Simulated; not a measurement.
# Calculations on SnH₆O₂

**1. Relaxation**

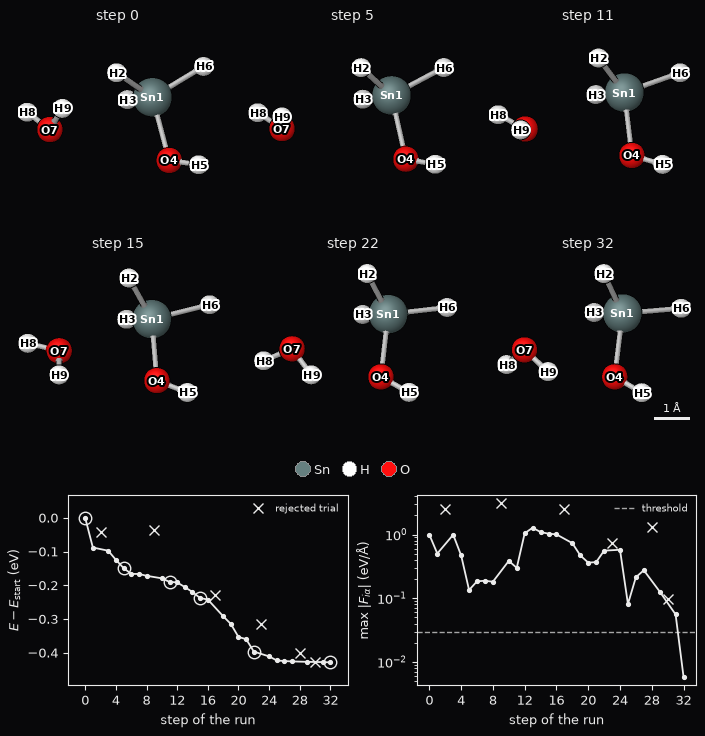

Frames of a relaxation of SnH6O2, marked on the history of the run. A ball-and-stick model, seen at a tilt.

The run was meant to prepare an end point of a later path (reaction) calculation, from a guessed geometry; whether the relaxed structure still is that end point isn't judged here.

Computed with an electronic-structure code, RHF/def2-SVP.

The input:
```yaml
crystal:
  periodic: [false, false, false]
  atoms:
    - { symbol: Sn, position_ang: [-0.141, -0.152573, -0.127529] }
    - { symbol: H, position_ang: [-0.125853, -0.002994, 1.597844] }
    - { symbol: H, position_ang: [1.416323, -0.090977, -0.808211] }
    - { symbol: O, position_ang: [-1.236477, 1.296644, -0.882276] }
    - { symbol: H, position_ang: [-2.118615, 1.087414, -1.143929] }
    - { symbol: H, position_ang: [-0.936096, -1.617589, -0.548364] }
    - { symbol: O, position_ang: [1.258298, 2.179862, 1.485665] }
    - { symbol: H, position_ang: [2.134961, 1.960353, 1.76851] }
    - { symbol: H, position_ang: [0.671359, 1.63416, 2.031089] }
basis:
  gaussian: { orbitals: def2-SVP }
hamiltonian:
  xc: hf
relax:
  f_tol: 0.03
  max_steps: 50
```

Launched with:
```bash
dft run input.yaml --threads 2 --pin off --max-ram 3072MiB --backend cpu --events-out ev --progress --plain --runs-dir out
```

**Describe the path.**

The atom that moves furthest after the best rigid fit is H9 (1.14 Å). By element the largest moves are H 1.14 Å, O 0.81 Å, Sn 0.34 Å. Some distances before and after: Sn1–O7 3.162 → 3.111 Å, Sn1–H2 1.732 → 1.697 Å, Sn1–O4 1.967 → 1.993 Å, O7–H9 0.969 → 0.953 Å. Among the angles between lasting bonds that change: H2–Sn1–H3 112.8° → 115.0°, O4–Sn1–H6 106.0° → 104.0°. Over 26 accepted moves (32 points after the start) the energy falls by 0.428 eV. The largest force component goes from 0.99 to 0.0058 eV/Å. The line search rejected the trial steps at points 2, 9, 17, 23, 28, 30 of the run, counted from 0. The run took 32 s on 2 threads of Arm Neoverse V2, on a shared host, peak memory 0.16 GiB. From step 0 to 5: H9 moves most (0.53 Å), energy −0.149 eV. From step 5 to 11: H9 moves most (0.38 Å), energy −0.041 eV. From step 11 to 15: H9 moves most (0.57 Å), energy −0.048 eV. From step 15 to 22: H9 moves most (0.53 Å), energy −0.159 eV. From step 22 to 32: H8 moves most (0.34 Å), energy −0.032 eV.

```tsv
step	E − E(0), eV	largest force component, eV/Å	note
0	0.0000	0.9921	
1	-0.0879	0.5038	
2	-0.0429	2.4847	rejected
3	-0.0974	0.9928	
4	-0.1242	0.4705	
5	-0.1486	0.1344	
6	-0.1661	0.1844	
7	-0.1662	0.1880	
8	-0.1717	0.1815	
9	-0.0359	3.0814	rejected
10	-0.1792	0.3855	
11	-0.1897	0.2999	
12	-0.1914	1.0471	
13	-0.2052	1.2782	
15	-0.2376	1.0321	
16	-0.2421	1.0053	
17	-0.2294	2.5446	rejected
18	-0.2916	0.7321	
19	-0.3144	0.4704	
20	-0.3531	0.3619	
22	-0.3964	0.5585	
23	-0.3153	0.7283	rejected
24	-0.4107	0.5766	
25	-0.4227	0.0811	
26	-0.4244	0.2136	
27	-0.4255	0.2749	
29	-0.4269	0.1271	
30	-0.4259	0.0984	rejected
31	-0.4276	0.0556	
32	-0.4283	0.0058
```

Limits of the set-up: Hartree-Fock leaves out electron correlation.

**2. Relaxation**

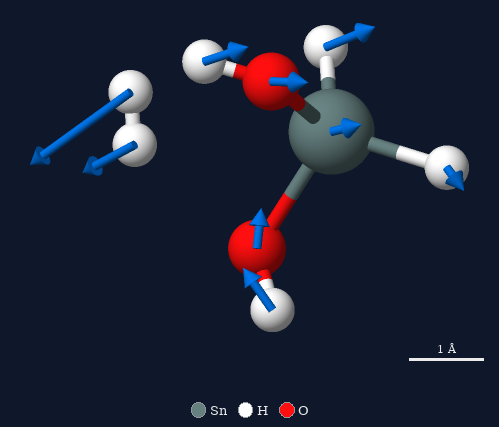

A relaxation of SnH6O2. The starting structure is drawn; blue arrows show the displacements, at their true length. The two geometries are superimposed by the best rigid fit.

A ball-and-stick model, seen at a tilt.

The run was meant to prepare an end point of a later path (reaction) calculation, from a guessed geometry; whether the relaxed structure still is that end point isn't judged here.

Level of theory: RHF/def2-SVP.

Input
```yaml
crystal:
  periodic: [false, false, false]
  atoms:
    - { symbol: Sn, position_ang: [0.475933, 0.268332, -0.358523] }
    - { symbol: H, position_ang: [-0.996036, 0.313705, 2.196569] }
    - { symbol: H, position_ang: [1.494322, 0.290693, -1.720633] }
    - { symbol: O, position_ang: [-1.122312, 1.241993, -0.938894] }
    - { symbol: H, position_ang: [-1.809245, 1.415543, -0.313322] }
    - { symbol: H, position_ang: [0.08467, -1.261184, 0.257651] }
    - { symbol: O, position_ang: [1.327868, 1.288769, 1.086367] }
    - { symbol: H, position_ang: [1.898333, 2.003838, 0.848604] }
    - { symbol: H, position_ang: [-0.430633, 0.732611, 2.314982] }
basis:
  gaussian: { orbitals: def2-SVP }
hamiltonian:
  xc: hf
relax:
  f_tol: 0.03
  max_steps: 50
output:
  orbitals: {}
```

Launched with:
```bash
dft run input.yaml --threads 2 --pin off --max-ram 3072MiB --backend cpu --events-out ev --progress --plain --runs-dir out
```

### Atoms of which element are displaced furthest, and by how much?

Hydrogen: up to 1.87 Å, against 0.60 Å for oxygen.

### What happened in the run?

The energy falls by 0.175 eV in 23 accepted moves (26 points after the start). The largest force component goes from 1.3 to 0.013 eV/Å. The line search rejected the trial steps at points 6, 17, 25 of the run, counted from 0. The forces were under the threshold at step 15 (counted from 0), but the run went on from there. The largest move after the best rigid fit is that of H2, 1.87 Å. By element the largest moves are H 1.87 Å, O 0.60 Å, Sn 0.48 Å. Near-neighbour distances that change, for instance: H2–H9 0.714 → 0.748 Å. Among the angles between lasting bonds that change: H6–Sn1–O7 107.6° → 104.6°, H3–Sn1–O7 108.8° → 110.9°. Among other motions, groups turn about Sn1–O7 by about 20°. Cost: 26 s on 2 threads of Arm Neoverse V2, with other jobs on the host, peak memory 0.16 GiB.

Limits of the set-up: the start holds two separate molecules, 2.2 Å apart at their closest, whose relative position is a soft coordinate and is computed without a dispersion correction; Hartree-Fock leaves out electron correlation.

**3. Path**

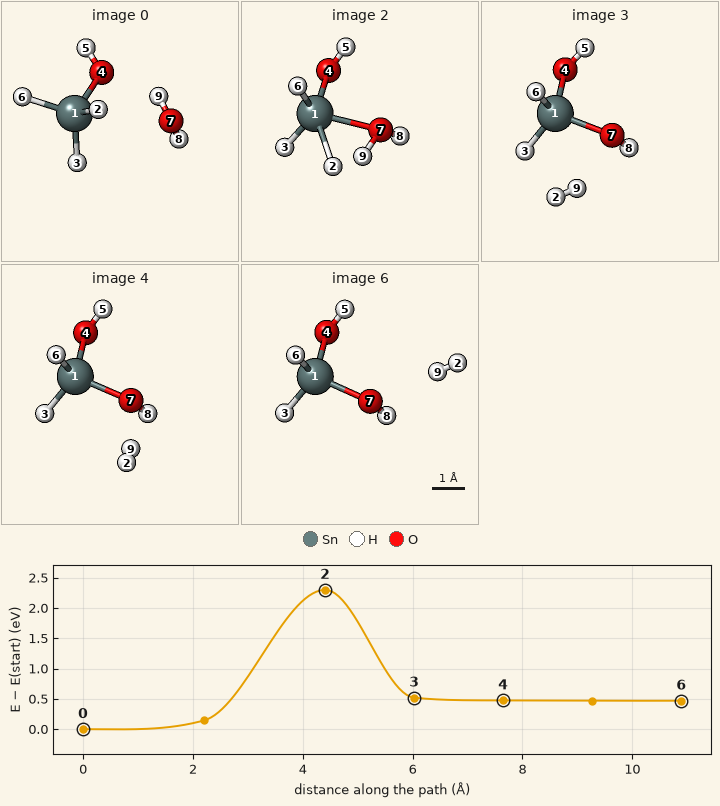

NEB run on SnH6O2. Images are numbered from 0 (start) to 6 (end). Style: ball-and-stick. Shown at a tilt.

These are results of RHF/def2-SVP, not measurements. Set-up: 5 movable images; climbing image; force threshold 0.03 eV/Å; iteration limit 60; starting path through a guess of the saddle point.

### What happens along the path, and what is the barrier?

The highest point, image 2, lies 2.30 eV above the start and 1.83 eV above the end; the end is at +0.47 eV relative to the start. Breaking: O7–H9 (0.95 → 1.18 at the top → 2.66 Å), Sn1–H2 (1.70 → 2.15 at the top → 4.97 Å). Forming: H2–H9 (3.25 → 1.06 at the top → 0.75 Å), Sn1–O7 (3.11 → 2.13 at the top → 1.96 Å). The band is converged. At the top, the vibrational analysis gives one imaginary mode (1818i cm⁻¹), as a transition state must have.

Limits of the set-up: Hartree-Fock leaves out electron correlation.
